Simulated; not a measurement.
# Which axis? Three views of CsClO₃

CsClO₃ (space group R3m, No. 160), a = 6.354 Å and c = 8.381 Å. This is the relaxed structure, by PBEsol.

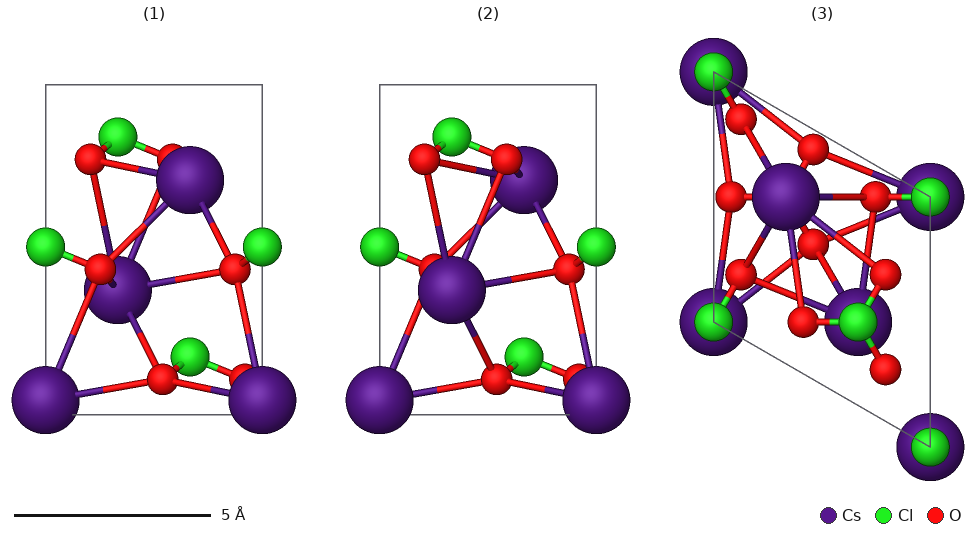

**Which panel looks down c?** Panel (3). Down c the outline of a hexagonal cell is a rhombus with angles of 60° and 120°, 6.35 Å on a side. The other two show rectangles of 5.50 by 8.38 Å, since a and b make an angle of 120° and so one of them is seen foreshortened.

Atoms that lie behind one another merge in such a view: the 21 balls drawn show at 14 places down a, 14 places down b and 15 places down c.

This arrangement was built for the calculation; it isn't taken from a measured crystal.

Cost of the run (cell relaxation, PBEsol, CsClO3, 5 atoms, k-mesh 6×6×6, cutoff 420 eV): 12 s of wall time on 4 threads of Intel Xeon Platinum 8259CL at 2.50GHz (Skylake/Cascade Lake), shared host.
